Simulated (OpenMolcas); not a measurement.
# CrCl4 (charge −2): excited-state calculation (part 1 of 4)

The run: excited-state calculation of CrCl4, charge −2, multiplicity 5. Method and program: MC-PDFT (ftPBE)/ANO-RCC-VDZP, DKH2 (OpenMolcas 26.06).

The geometry comes from this level: GFN2-xTB.

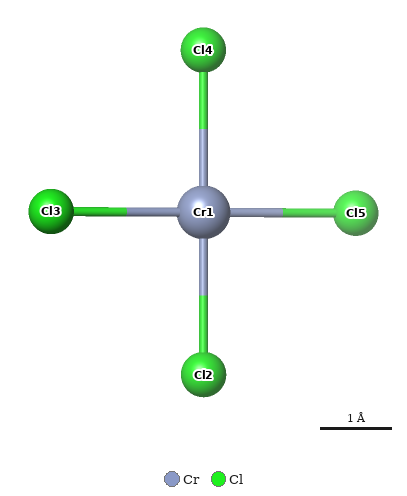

**Figure 1.** The input geometry (ball-and-stick view, seen at an oblique angle; atoms are numbered from 1 in the order of the input). Sticks mark near contacts. Bond lengths as drawn: Cl–Cr 2.31 Å.

### Key numbers

```tsv
quantity	value
outcome	converged
total energy	−2897.098021 hartree
basis functions	106
hardware	1 thread of Arm Neoverse V1, 24 GiB of memory available, shared host
wall time	22 s
peak memory	0.18 GiB
```

### Input file
```
&gateway
coord
5
angstrom
Cr      -0.000320      -0.000050      -0.000080
Cl       0.676700      -1.159900       1.881150
Cl       2.000160       1.158790      -0.004360
Cl      -0.676210       1.160160      -1.881610
Cl      -2.000320      -1.159000       0.004910
basis
ANO-RCC-VDZP
group
NoSym
ricd
&seward
&rasscf
fileorb
$CurrDir/step2.RasOrb
spin
5
nactel
4 0 0
inactive
45
ras2
5
ciroot
5 5 1
orblisting
Nothing
orbappear
Compact
&mcpdft
ksdft
FT:PBE
```

Run as:
```bash
export MOLCAS_MEM=1860
pymolcas step6.inp > step6.log
```

### Output
```
--- Start Module: gateway ---

                                              &GATEWAY

                       available to each process: 1.9 GB of memory, 1 thread

++    Symmetry information:
      ---------------------

                    Character Table for C1

                             E
                    a        1  x, y, xy, Rz, z, xz, Ry, yz, Rx, I
--

++    Basis set information:
      ----------------------

      Basis set label: CR.ANO-RCC...5S4P2D1F.

      Electronic valence basis set:
      ------------------
      Associated Effective Charge  24.000000 au
      Associated Actual Charge     24.000000 au
      Nuclear Model: Point charge

      Shell  nPrim  nBasis  Cartesian Spherical Contaminant
         s      21       5        X
         p      15       4        X
         d      10       2                 X
         f       6       1                 X

      Basis set label: CL.ANO-RCC...4S3P1D.

      Electronic valence basis set:
      ------------------
      Associated Effective Charge  17.000000 au
      Associated Actual Charge     17.000000 au
      Nuclear Model: Point charge

      Shell  nPrim  nBasis  Cartesian Spherical Contaminant
         s      17       4        X
         p      12       3        X
         d       5       1                 X
--

++    Molecular structure info:
      -------------------------

                    ************************************************
                    **** Cartesian Coordinates / bohr, angstrom ****
                    ************************************************

     Center  Label                x              y              z                     x              y              z
        1      CR1             -0.000605      -0.000094      -0.000151             -0.000320      -0.000050      -0.000080
        2      CL2              1.278778      -2.191893       3.554858              0.676700      -1.159900       1.881150
        3      CL3              3.779755       2.189796      -0.008239              2.000160       1.158790      -0.004360
        4      CL4             -1.277852       2.192385      -3.555728             -0.676210       1.160160      -1.881610
        5      CL5             -3.780057      -2.190193       0.009279             -2.000320      -1.159000       0.004910

                    ***************************************
                    *    InterNuclear Distances / bohr    *
                    ***************************************

               1 CR1           2 CL2           3 CL3           4 CL4           5 CL5
    1 CR1      0.000000
    2 CL2      4.367939        0.000000
    3 CL3      4.368844        6.176548        0.000000
    4 CL4      4.368117        8.736056        6.177707        0.000000
    5 CL5      4.368166        6.177617        8.737011        6.178777        0.000000

                    *******************************************
                    *    InterNuclear Distances / angstrom    *
                    *******************************************

               1 CR1           2 CL2           3 CL3           4 CL4           5 CL5
    1 CR1      0.000000
    2 CL2      2.311414        0.000000
    3 CL3      2.311893        3.268489        0.000000
    4 CL4      2.311508        4.622922        3.269102        0.000000
    5 CL5      2.311534        3.269054        4.623427        3.269668        0.000000
--

            Nuclear Potential Energy            626.88832460 au

--- Stop Module: gateway /rc=_RC_ALL_IS_WELL_ ---
--- Module gateway spent 3 seconds ---

--- Start Module: seward ---

                                              &SEWARD

                       available to each process: 1.9 GB of memory, 1 thread

               SEWARD will generate:
                  Multipole Moment integrals up to order  2
                  Kinetic Energy integrals
                  Nuclear Attraction integrals (point charge)
                  One-Electron Hamiltonian integrals
                  Velocity integrals
                  Relativistic Douglas-Kroll-Hess integrals:
                    - Parametrization         : EXP
                    - DKH order of Hamiltonian: 2
                    - DKH order of Properties : 0
                         - multipole moment operators
                         - electric potential operators
                         - contact operators
                  Orbital angular momentum around ( -0.0001  -0.0000  -0.0000 )
                  Velocity quadrupole around ( -0.0001  -0.0000  -0.0000 )
                  Atomic mean-field integrals
                  RI decomposed two-electron repulsion integrals stored Cholesky style
                   - acCD auxiliary basis
                   - CD Threshold:   1.00E-04

                   Integrals are discarded if absolute value <: 1.00E-14
                   Integral cutoff threshold is set to       <: 1.00E-16

            Nuclear Potential Energy            626.88832460 au

      Basis set specifications :
      Symmetry species         a
      Basis functions          106

--- Stop Module: seward /rc=_RC_ALL_IS_WELL_ ---
--- Module seward spent 5 seconds ---

--- Start Module: rasscf ---

                                              &RASSCF

                       available to each process: 1.9 GB of memory, 1 thread

      Header of the ONEINT file:
      --------------------------

      OrdInt status: non-squared

      Cartesian coordinates in angstrom:
      -----------------------------------------------------
      No.  Label        X            Y            Z
      -----------------------------------------------------
       1   CR1       -0.00032000  -0.00005000  -0.00008000
       2   CL2        0.67670000  -1.15990000   1.88115000
       3   CL3        2.00016000   1.15879000  -0.00436000
       4   CL4       -0.67621000   1.16016000  -1.88161000
       5   CL5       -2.00032000  -1.15900000   0.00491000
      -----------------------------------------------------
      Nuclear repulsion energy =  626.88832460

++    Wave function specifications:
      -----------------------------

      Number of closed shell electrons          90
      Number of electrons in active shells       4
      Max number of holes in RAS1 space          0
      Max nr of electrons in RAS3 space          0
      Number of inactive orbitals               45
      Number of active orbitals                  5
      Number of secondary orbitals              56
      Spin quantum number                      2.0
      State symmetry                             1
--

++    Orbital specifications:
      -----------------------

      Symmetry species                           1
                                                 a
      Frozen orbitals                            0
      Inactive orbitals                         45
      Active orbitals                            5
      RAS1 orbitals                              0
      RAS2 orbitals                              5
      RAS3 orbitals                              0
      Secondary orbitals                        56
      Deleted orbitals                           0
      Number of basis functions                106
--

++    CI expansion specifications:
      ----------------------------

      Number of CSFs                             5
      Number of determinants                     5
      Number of root(s) required                 5
      Root chosen for geometry opt.              5
      CI roots used                              1     2     3     4     5
      weights                                0.200 0.200 0.200 0.200 0.200
      highest root included in the CI            5
      max. size of the explicit Hamiltonian      5
--

++    Optimization specifications:
      ----------------------------

      RASSCF algorithm: LK RI/DF
      Maximum number of macro iterations       200
      Maximum number of SX iterations          100
      Threshold for RASSCF energy            1.000E-08
      Threshold for max MO rotation          1.000E-01
      Threshold for max BLB element          1.000E-04
      Level shift parameter                  5.000E-01
      Make Quasi-Newton update
--

      The MO-coefficients are taken from the file:
      step2.RasOrb
      Title: RASSCF average (pseudo-natural) orbitals

      Total molecular charge   -2.00

      ************************************************************************************************************************
      *                                            Wave function control section                                             *
      ************************************************************************************************************************

                                         RASSCF iterations: Energy and convergence statistics
                                         ----------------------------------------------------

          iter iter root      energy       change     param      element    value   shift minimum  type update hh:mm:ss
 Nr of preliminary CI iterations:   1
      Total energies have been shifted. Add                -2000.00 au
        1   1    3    0  -893.56456234    0.00E+00  -1.17E-06   39  52 1  2.25E-06   0.36   0.00    SX    NO    0:00:00
        2   1    2    0  -893.56456234   -6.32E-11   7.02E-07   39  52 1  1.34E-06   0.36   0.00    SX    NO    0:00:00
        3   1    2    0  -893.56456234   -2.27E-12   3.95E-07   39  52 1  7.55E-07   0.36   0.00    SX    NO    0:00:00
        4   1    2    0  -893.56456234    1.36E-12   2.38E-07   39  52 1  4.52E-07   0.36   0.00    SX    NO    0:00:00
      Convergence after  4 iterations
        5   1    2    0  -893.56456234    1.82E-12   2.38E-07   39  52 1  2.54E-07   0.36   0.00    SX    NO    0:00:00

      ************************************************************************************************************************
                                                      Wave function printout:
                       occupation of active orbitals, and spin coupling of open shells (u,d: Spin up or down)
      ************************************************************************************************************************

      Note: transformation to natural orbitals
      has been made, which may change the order of the CSFs.

      printout of CI-coefficients larger than  0.05 for root  1
      energy=   -2893.614718
      conf/sym  11111     Coeff  Weight
             1  uuuu0   0.59509 0.35413
             2  uuu0u   0.70436 0.49612
             3  uu0uu   0.36473 0.13302
             5  0uuuu   0.12934 0.01673

      printout of CI-coefficients larger than  0.05 for root  2
      energy=   -2893.564052
      conf/sym  11111     Coeff  Weight
             1  uuuu0   0.54202 0.29379
             2  uuu0u  -0.14760 0.02179
             3  uu0uu  -0.73439 0.53934
             5  0uuuu   0.38091 0.14509

      printout of CI-coefficients larger than  0.05 for root  3
      energy=   -2893.550631
      conf/sym  11111     Coeff  Weight
             1  uuuu0   0.57521 0.33087
             2  uuu0u  -0.65085 0.42360
             3  uu0uu   0.41461 0.17190
             5  0uuuu  -0.27135 0.07363

      printout of CI-coefficients larger than  0.05 for root  4
      energy=   -2893.550627
      conf/sym  11111     Coeff  Weight
             1  uuuu0  -0.14564 0.02121
             2  uuu0u  -0.24186 0.05850
             3  uu0uu   0.39464 0.15574
             5  0uuuu   0.87439 0.76455

      printout of CI-coefficients larger than  0.05 for root  5
      energy=   -2893.542784
      conf/sym  11111     Coeff  Weight
             4  u0uuu   1.00000 1.00000

      Natural orbitals and occupation numbers for root  1
      sym 1:   1.000000   1.000000   1.000000  -0.000000   1.000000

      Natural orbitals and occupation numbers for root  2
      sym 1:   1.000000   1.000000   0.000000   1.000000   1.000000

      Natural orbitals and occupation numbers for root  3
      sym 1:   1.000000   1.000000   1.000000  -0.000000   1.000000

      Natural orbitals and occupation numbers for root  4
      sym 1:   0.000000   1.000000   1.000000   1.000000   1.000000

      Natural orbitals and occupation numbers for root  5
      sym 1:   1.000000   0.000000   1.000000   1.000000   1.000000

      ************************************************************************************************************************
      *                                                    Final results                                                     *
      ************************************************************************************************************************

++    Final optimization conditions:
      ------------------------------

      Average CI energy                           -2893.56456234
      RASSCF energy for state  5                  -2893.54278416
      Super-CI energy                                -0.00000000
      RASSCF energy change                            0.00000000
      Max change in MO coefficients              -3.200E-07
      Max non-diagonal density matrix element     2.375E-07
      Maximum BLB matrix element                  2.540E-07
      (orbital pair  39,  52 in symmetry   1)
      Norm of electronic gradient            1.331E-01
--

      Final state energy(ies):
      ------------------------

::    RASSCF root number  1 Total energy:  -2893.61471761
::    RASSCF root number  2 Total energy:  -2893.56405192
::    RASSCF root number  3 Total energy:  -2893.55063104
::    RASSCF root number  4 Total energy:  -2893.55062699
::    RASSCF root number  5 Total energy:  -2893.54278416
      Von Neumann Entropy (Root   1) =  2.00000

      Mulliken population analysis for root number:  1
      -----------------------------------------------

++    Molecular charges:
      ------------------

      Mulliken charges per centre
      ---------------------------

                CR1     CL2     CL3     CL4     CL5
      Total   22.8676 17.7830 17.7831 17.7831 17.7831

      N-E      1.1324 -0.7830 -0.7831 -0.7831 -0.7831

      Total electronic charge=   94.000000

      Total            charge=   -2.000000
--

      Expectation values of various properties for root number:  1
      -----------------------------------------------------------

++    Molecular properties:
      ---------------------

      Charge (e):
                      =   -2.0000
      Dipole Moment (debye):
      Origin of the operator (angstrom)=   -0.0000   -0.0000   -0.0000
                   X= -3.1236E-03               Y= -1.0307E-03               Z= -3.3970E-04           Total=  3.3067E-03
      Center of Charge (angstrom)
                     X=    0.00031853               Y=    0.00010619               Z=    0.00003405
      Quadrupole Moment (debye*angstrom):
      Origin of the operator (angstrom)=   -0.0000   -0.0000   -0.0000
                  XX= -1.0642E+02              XY= -1.1245E+01              XZ= -9.2634E+00              YY= -9.3441E+01
                  YZ=  1.6041E+01              ZZ= -9.9679E+01
      In traceless form (debye*angstrom)
                  XX= -9.8599E+00              XY= -1.6867E+01              XZ= -1.3895E+01              YY=  9.6083E+00
                  YZ=  2.4062E+01              ZZ=  2.5155E-01
--

      Mulliken spin population analysis for root number:  1
      ---------------------------------------------------

++    Molecular charges:
      ------------------

      Mulliken spin population per centre
      ---------------------------

                CR1     CL2     CL3     CL4     CL5
      Total    3.9285  0.0179  0.0179  0.0179  0.0179

      Total electronic spin=    4.000000
--

      LoProp population analysis for root number:  1
      -----------------------------------------------

++    LoProp analysis:
      ----------------

++    Static properties:
      ------------------

      LoProp Charges per center

                   CR1      CL2      CL3      CL4      CL5
      Nuclear     24.0000  17.0000  17.0000  17.0000  17.0000
      Electronic -22.7625 -17.8093 -17.8094 -17.8093 -17.8094

      Total        1.2375  -0.8093  -0.8094  -0.8093  -0.8094
--

      Natural Bond Order analysis for root number:  1
```
